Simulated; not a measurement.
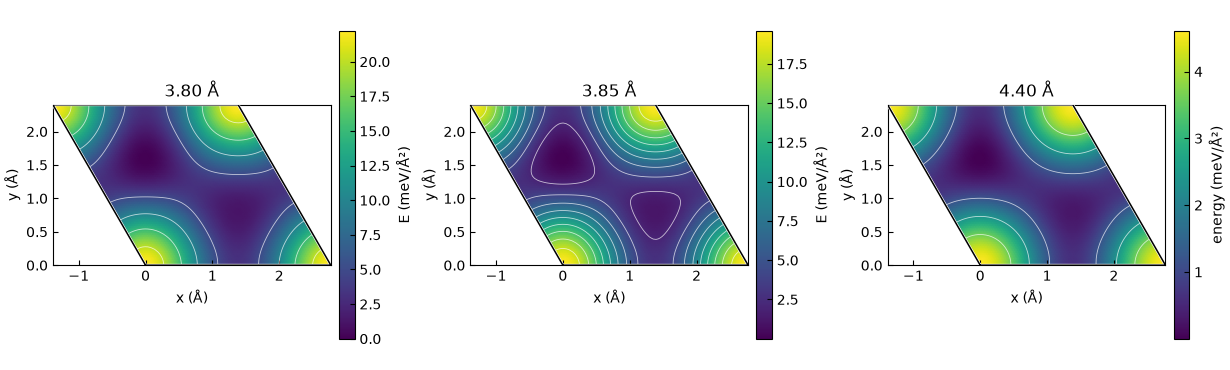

Three maps of one series, each from its own lowest grid point and on its own colour scale; the layer distance changes from map to map. A bilayer of two Mo₂N sheets of the M2X type (6 atoms in the cell). The upper layer of a bilayer is slid over the lower one; relaxed at each slide: nothing; the origin of the map has Mo5 above Mo1. Places are given modulo a cell vector. The map is drawn in real space over the plane of the slide. Grid: 6 × 6 points. All energies are given in meV/Å² relative to the lowest grid point. At a held distance the lowest stacking need not be the one that binds best once the distance relaxes. Level of theory: DFT PBE+D3(BJ), scalar-relativistic, plane waves, PAW. Settings: cutoff 420 eV, k-mesh 12×12×1, gaussian smearing 0.1 eV, no spin polarisation.

The picture shows a smooth colour map with a few white contour lines, the outline of one cell of the plane. Between grid points the surface is interpolated.

The span runs from the lowest to the highest grid point; passes are read from the interpolated surfaces.

| layer distance | lowest grid point | span (meV/Å²) | easiest pass (meV/Å²) |
| --- | --- | --- | --- |
| 3.80 Å | Mo above Mo of a deeper plane, the N behind them above N | 22.2 | 3.1 |
| 3.85 Å | Mo above Mo of a deeper plane, the N behind them above N | 19.6 | 2.7 |
| 4.40 Å | Mo above Mo of a deeper plane, the N behind them above N | 4.6 | 0.63 |

Q: One more map of the series was computed, for the layer distance 4.10 Å. What do you expect for it?

A: A straight line of ln(span) against the layer distance through the 3 maps has the slope −2.6 per Å (a decay length of 0.38 Å) and gives 10.1 meV/Å² at 4.10 Å. The computed span is 10.2 meV/Å², above the fit by 1 %. The lowest grid point is Mo above Mo of a deeper plane, the N behind them above N, as for 3.80 Å, 3.85 Å and 4.40 Å. The easiest pass out of the lowest well is about 1.4 meV/Å².

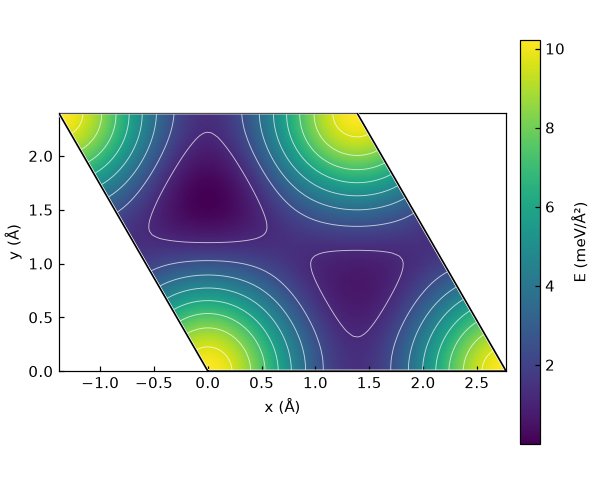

The map for 4.10 Å.

PAW datasets: the set soft_1.

Time and hardware: 4 timed runs behind this (inputs of 6 atoms) needed 3 to 7.3 min of wall time each, on 1 to 2 threads of various Arm Neoverse processors. Launch command of the longest: `dft run input.yaml --threads 1 --pin off --max-ram 3072MiB --backend cpu --events-out ev --progress --plain --runs-dir out`. The hosts were shared with other jobs. The program was a development build.
